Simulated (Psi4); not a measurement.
**CH4F2Si (SMILES C[SiH](F)F) at BHLYP/cc-pVDZ**

Aim: the vertical singlet–triplet gap of CH4F2Si at BHLYP/cc-pVDZ, from 2 runs. The job is set up through a Python script.

The results are computed with Psi4 1.11.

2 further runs of the same task are left out: 2 set aside as unsound or not needed.

## Step 1: Starting point

The species is CH4F2Si (8 atoms), meant as a singlet with charge 0. As SMILES, `C[SiH](F)F`. The coordinates come from a PBE0-D4/def2-TZVP relaxation.

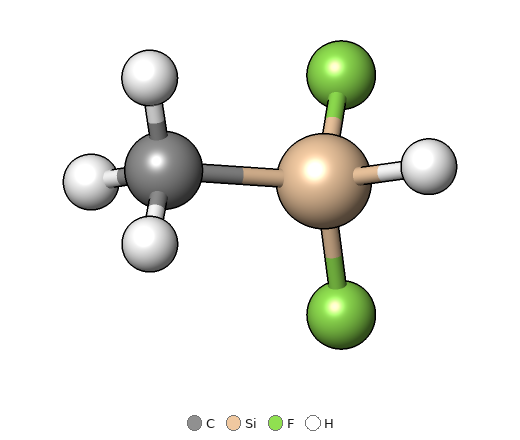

The structure, seen from a chosen angle (carbon grey, silicon light orange, fluorine green, hydrogen white).

## Step 2: The energy at BHLYP/cc-pVDZ

File ch4f2si.py:

```python
import psi4

psi4.set_memory('2200 MB')
psi4.set_num_threads(1)
psi4.set_output_file('ch4f2si.out', False)

mol = psi4.geometry("""
0 1
C     -0.387100     0.881700    -0.174700
Si     0.329300    -0.775200     0.180600
F      1.916300    -0.678300     0.226700
F     -0.035400    -1.783900    -0.994000
H     -0.013400     1.269000    -1.125400
H     -0.122700     1.591000     0.613300
H     -1.476800     0.824400    -0.231400
H     -0.118100    -1.385700     1.449000
units angstrom
symmetry c1
""")

psi4.set_options({
    'basis': 'cc-pVDZ',
    'reference': 'rks',
    'puream': True,
    'e_convergence': 1e-09,
    'd_convergence': 1e-08,
    'scf_type': 'pk',
    'dft_radial_points': 99,
    'dft_spherical_points': 590,
})

E, wfn = psi4.energy("bhhlyp", return_wfn=True)
psi4.oeprop(wfn, "MULLIKEN_CHARGES", "LOWDIN_CHARGES", "DIPOLE")
print(f'total energy {E:.8f} hartree = {E * 27.211386:.5f} eV')
```

The run is started by

```sh
$ python ch4f2si.py
```

ch4f2si.out:

```text
Psi4 1.11 release

   => Loading Basis Set <=

    Name: CC-PVDZ
    Role: ORBITAL
    Keyword: BASIS

         ---------------------------------------------------------
                                   SCF
                              RKS Reference
                        1 Threads,   2098 MiB Core
         ---------------------------------------------------------

  ==> Geometry <==

    Molecular point group: c1
    Full point group: C1

    Geometry (in Angstrom), charge = 0, multiplicity = 1:

       Center              X                  Y                   Z               Mass
    ------------   -----------------  -----------------  -----------------  -----------------
         C           -0.857280327725     1.559322973736    -0.041656687209    12.000000000000
         SI          -0.140880327725    -0.097577026264     0.313643312791    27.976926534650
         F            1.446119672275    -0.000677026264     0.359743312791    18.998403162730
         F           -0.505580327725    -1.106277026264    -0.860956687209    18.998403162730
         H           -0.483580327725     1.946622973736    -0.992356687209     1.007825032230
         H           -0.592880327725     2.268622973736     0.746343312791     1.007825032230
         H           -1.946980327725     1.502022973736    -0.098356687209     1.007825032230
         H           -0.588280327725    -0.708077026264     1.582043312791     1.007825032230

  Running in c1 symmetry.

  Rotational constants: A =      0.22612  B =      0.20293  C =      0.12434 [cm^-1]
  Rotational constants: A =   6778.84478  B =   6083.67208  C =   3727.58435 [MHz]
  Nuclear repulsion =  183.047944540804366

  Charge       = 0
  Multiplicity = 1
  Electrons    = 42
  Nalpha       = 21
  Nbeta        = 21

  ==> Algorithm <==

  SCF Algorithm Type is PK.
  DIIS enabled.
  MOM disabled.
  Fractional occupation disabled.
  Guess Type is SAD.
  Energy threshold   = 1.00e-09
  Density threshold  = 1.00e-08
  Integral threshold = 1.00e-12

  ==> Primary Basis <==

  Basis Set: CC-PVDZ
    Blend: CC-PVDZ
    Number of shells: 38
    Number of basis functions: 80
    Number of Cartesian functions: 84
    Spherical Harmonics?: true
    Max angular momentum: 2

  ==> DFT Potential <==

   => LibXC <=

    Version 7.1.2

   => Composite Functional: BHANDHLYP <=

    BHandHLYP Hyb-GGA Exchange-Correlation Functional

    Defined through Gaussian implementation.

    Deriv               =              1
    GGA                 =           TRUE
    Meta                =          FALSE

    Exchange Hybrid     =           TRUE
    MP2 Hybrid          =          FALSE

   => Exchange Functionals <=

    0.5000         Becke 88

   => Exact (HF) Exchange <=

    0.5000               HF

   => Correlation Functionals <=

    1.0000   Lee, Yang & Parr

   => LibXC Density Thresholds  <==

    XC_HYB_GGA_XC_BHANDHLYP:  1.00E-15

   => Molecular Quadrature <=

    Radial Scheme          =       TREUTLER
    Pruning Scheme         =           NONE
    Nuclear Scheme         =       TREUTLER

    Blocking Scheme        =         OCTREE
    BS radius alpha        =              1
    Pruning alpha          =              1
    Radial Points          =             99
    Spherical Points       =            590
    Total Points           =         444260
    Total Blocks           =           3204
    Max Points             =            256
    Max Functions          =             80
    Weights Tolerance      =       1.00E-15

  ==> Integral Setup <==

  Using in-core PK algorithm.
   Calculation information:
      Number of atoms:                   8
      Number of AO shells:              38
      Number of primitives:            136
      Number of atomic orbitals:        84
      Number of basis functions:        80

      Integral cutoff                 1.00e-12
      Number of threads:                 1

  Performing in-core PK
  Using 10500840 doubles for integral storage.
  We computed 268441 shell quartets total.
  Whereas there are 274911 unique shell quartets.

  ==> DiskJK: Disk-Based J/K Matrices <==

    J tasked:                  Yes
    K tasked:                  Yes
    wK tasked:                  No
    Memory [MiB]:              736
    Schwarz Cutoff:          1E-12

  Cached 100.0% of DFT collocation blocks in 0.818 [GiB].

  Minimum eigenvalue in the overlap matrix is 1.3419810808E-02.
  Reciprocal condition number of the overlap matrix is 2.6605192019E-03.
    Using symmetric orthogonalization.

  ==> Pre-Iterations <==

  SCF Guess: Superposition of Atomic Densities via on-the-fly atomic UHF (no occupation information).

   -------------------------
    Irrep   Nso     Nmo
   -------------------------
     A         80      80
   -------------------------
    Total      80      80
   -------------------------

  ==> Iterations <==

                        Total Energy        Delta E     RMS |[F,P]|

   @RKS iter SAD:  -529.02550225934613   -5.29026e+02   0.00000e+00
   @RKS iter   1:  -529.55220157874260   -5.26699e-01   7.89847e-03 ADIIS/DIIS
   @RKS iter   2:  -529.59349281717027   -4.12912e-02   7.14244e-03 ADIIS/DIIS
   @RKS iter   3:  -529.72187996762341   -1.28387e-01   5.75850e-04 ADIIS/DIIS
   @RKS iter   4:  -529.72255843408607   -6.78466e-04   2.13937e-04 ADIIS/DIIS
   @RKS iter   5:  -529.72269031006999   -1.31876e-04   2.25083e-05 DIIS
   @RKS iter   6:  -529.72269224432944   -1.93426e-06   4.40507e-06 DIIS
   @RKS iter   7:  -529.72269232150666   -7.71772e-08   6.09816e-07 DIIS
   @RKS iter   8:  -529.72269232318024   -1.67358e-09   8.32655e-08 DIIS
   @RKS iter   9:  -529.72269232321833   -3.80851e-11   1.52797e-08 DIIS
   @RKS iter  10:  -529.72269232321946   -1.13687e-12   3.95393e-09 DIIS
  Energy and wave function converged.

  ==> Post-Iterations <==

   Electrons on quadrature grid:
      Ntotal   =   42.0000020398 ; deviation = 2.040e-06

    Orbital Energies [Eh]
    ---------------------

    Doubly Occupied:

       1A    -67.241071     2A    -25.309090     3A    -25.309088
       4A    -10.595734     5A     -5.689825     6A     -3.955954
       7A     -3.953736     8A     -3.950875     9A     -1.362736
      10A     -1.342958    11A     -0.826805    12A     -0.654164
      13A     -0.578610    14A     -0.562775    15A     -0.550817
      16A     -0.521015    17A     -0.505771    18A     -0.491163
      19A     -0.480859    20A     -0.464166    21A     -0.392556

    Virtual:

      22A      0.094293    23A      0.095078    24A      0.106265
      25A      0.153076    26A      0.155014    27A      0.168675
      28A      0.213500    29A      0.315234    30A      0.358112
      31A      0.403146    32A      0.413633    33A      0.428880
      34A      0.469675    35A      0.485942    36A      0.569245
      37A      0.617908    38A      0.617961    39A      0.700548
      40A      0.701847    41A      0.767702    42A      0.782706
      43A      0.884776    44A      0.923469    45A      1.139620
      46A      1.159470    47A      1.175411    48A      1.302003
      49A      1.335979    50A      1.345871    51A      1.429125
      52A      1.431247    53A      1.480531    54A      1.489701
      55A      1.553281    56A      1.579549    57A      1.698649
      58A      1.713693    59A      1.725390    60A      1.830693
      61A      1.843329    62A      2.017582    63A      2.052240
      64A      2.213497    65A      2.225244    66A      2.304673
      67A      2.408504    68A      2.530202    69A      2.568680
      70A      2.571914    71A      3.683054    72A      3.698316
      73A      3.709044    74A      3.710450    75A      3.723831
      76A      3.788861    77A      3.830921    78A      3.886771
      79A      4.016763    80A      4.024872

    Final Occupation by Irrep:
              A
    DOCC [    21 ]
    NA   [    21 ]
    NB   [    21 ]

  @RKS Final Energy:  -529.72269232321946

   => Energetics <=

    Nuclear Repulsion Energy =            183.0479445408043659
    One-Electron Energy =               -1097.9568020545439140
    Two-Electron Energy =                 410.4162780570051154
    DFT Exchange-Correlation Energy =     -25.2301128664849870
    Empirical Dispersion Energy =           0.0000000000000000
    VV10 Nonlocal Energy =                  0.0000000000000000
    Total Energy =                       -529.7226923232194622

Computation Completed

Properties will be evaluated at   0.000000,   0.000000,   0.000000 [a0]

Properties computed using the SCF density matrix

 Multipole Moments:

 ------------------------------------------------------------------------------------
     Multipole            Electronic (a.u.)      Nuclear  (a.u.)        Total (a.u.)
 ------------------------------------------------------------------------------------

 L = 1.  Multiply by 2.5417464519 to convert [e a0] to [Debye]
 Dipole X            :          3.7174083           -4.2762117           -0.5588033
 Dipole Y            :         -5.0915977            5.7380870            0.6464894
 Dipole Z            :         -1.3320420            1.6399405            0.3078985
 Magnitude           :                                                    0.9083012

 ------------------------------------------------------------------------------------

	total time  =         17 seconds =       0.28 minutes

Properties will be evaluated at   0.000000,   0.000000,   0.000000 [a0]
OEProp: No title given, name of density matrix used for the following properties is 'SCF density'

 Multipole Moments:

 ------------------------------------------------------------------------------------
     Multipole            Electronic (a.u.)      Nuclear  (a.u.)        Total (a.u.)
 ------------------------------------------------------------------------------------

 L = 1.  Multiply by 2.5417464519 to convert [e a0] to [Debye]
 Dipole X            :          3.7174083           -4.2762117           -0.5588033
 Dipole Y            :         -5.0915977            5.7380870            0.6464894
 Dipole Z            :         -1.3320420            1.6399405            0.3078985
 Magnitude           :                                                    0.9083012

 ------------------------------------------------------------------------------------
  Mulliken Charges: (a.u.)
   Center  Symbol    Alpha    Beta     Spin     Total
       1     C     3.12477  3.12477  0.00000 -0.24955
       2    SI     6.54582  6.54582  0.00000  0.90835
       3     F     4.67734  4.67734  0.00000 -0.35468
       4     F     4.67735  4.67735  0.00000 -0.35469
       5     H     0.46746  0.46746  0.00000  0.06508
       6     H     0.47051  0.47051  0.00000  0.05898
       7     H     0.47051  0.47051  0.00000  0.05897
       8     H     0.56623  0.56623  0.00000 -0.13247

   Total alpha = 21.00000, Total beta = 21.00000, Total charge =  0.00000

  Lowdin Charges: (a.u.)
   Center  Symbol    Alpha    Beta     Spin     Total
       1     C     3.10836  3.10836  0.00000 -0.21673
       2    SI     6.77185  6.77185  0.00000  0.45631
       3     F     4.57151  4.57151  0.00000 -0.14301
       4     F     4.57151  4.57151  0.00000 -0.14303
       5     H     0.47566  0.47566  0.00000  0.04869
       6     H     0.47634  0.47634  0.00000  0.04732
       7     H     0.47635  0.47635  0.00000  0.04731
       8     H     0.54843  0.54843  0.00000 -0.09685

  Total alpha = 21.00000, Total beta = 21.00000, Total charge = -0.00000
```

The script printed:

```text
total energy -529.72269232 hartree = -14414.48865 eV
```

It took 19 s on 1 thread of Intel Xeon Platinum 8259CL at 2.50GHz (Skylake/Cascade Lake), shared host; peak memory 1.2 GiB.

(Continued in part 2 of 2.)
